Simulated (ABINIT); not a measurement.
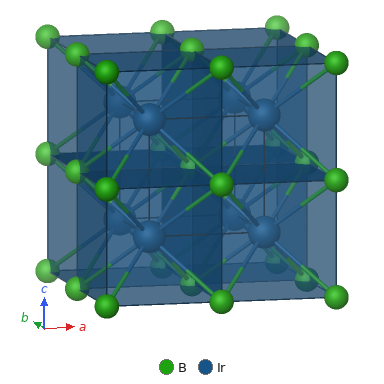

System: BIr, space group Pm-3m (No. 221) (cell built by us, not taken from a database). The picture shows the conventional cell.

Starting cell:
```
CELL_PARAMETERS angstrom
2.73593 0.00000 0.00000
0.00000 2.73593 0.00000
0.00000 0.00000 2.73593
ATOMIC_POSITIONS crystal
B 0.50000 0.50000 0.50000
Ir 0.00000 0.00000 0.00000
```

Method: plane-wave DFT, no spin polarisation; energies at scaled volumes of the given cell, shape and fractions fixed, counted from the fit's minimum, third-order Birch-Murnaghan fit (ABINIT 10.8.3). Level: PBE.

k mesh 10×10×10; occupations Fermi–Dirac; smearing width 0.05 eV; potentials JTH PAW PBE v2.0; wave cutoff 435.4 eV; program settings ecut fine grid 870.764 eV.

Predict the energy and pressure against volume. The volume takes the values 9.63, 9.83, 10.03, 10.24, 10.44, 10.65, 10.85 Å³/atom.

A third-order Birch–Murnaghan fit gives V0 = 10.24 Å³/atom, B0 = 342 GPa and B′ = 4.9. The energy is 44.80 meV/atom at volume 9.63 Å³/atom and 34.83 meV/atom at 10.85 Å³/atom; the lowest computed point is at volume 10.24 Å³/atom (0.01 meV/atom), and no other minimum shows. The pressure falls from 24.62 GPa at volume 9.63 Å³/atom to −17.45 GPa at 10.85 Å³/atom, and changes sign near 10.24 Å³/atom.

```json
{"volume (Å³/atom)": "9.63", "energy (meV/atom)": "44.80", "pressure (GPa)": "24.62"}
{"volume (Å³/atom)": "9.83", "energy (meV/atom)": "19.06", "pressure (GPa)": "15.48"}
{"volume (Å³/atom)": "10.03", "energy (meV/atom)": "4.75", "pressure (GPa)": "7.26"}
{"volume (Å³/atom)": "10.24", "energy (meV/atom)": "0.01", "pressure (GPa)": "-0.02"}
{"volume (Å³/atom)": "10.44", "energy (meV/atom)": "4.08", "pressure (GPa)": "-6.54"}
{"volume (Å³/atom)": "10.65", "energy (meV/atom)": "15.97", "pressure (GPa)": "-12.25"}
{"volume (Å³/atom)": "10.85", "energy (meV/atom)": "34.83", "pressure (GPa)": "-17.45"}
```

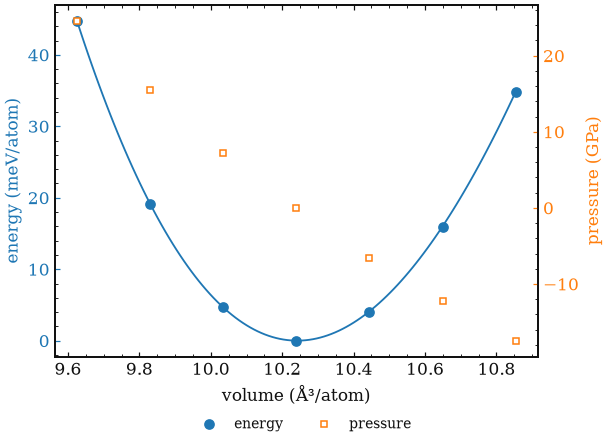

Caveats: pressures at fixed basis lie under the slope of the energies.

Cost: the PBE equation of state behind this (2 atoms in its input) took 62 s of wall time on one thread of Arm Neoverse V1. Command: `abinit run.abi > log 2>&1`. The host was shared with other jobs, which can slow a run.
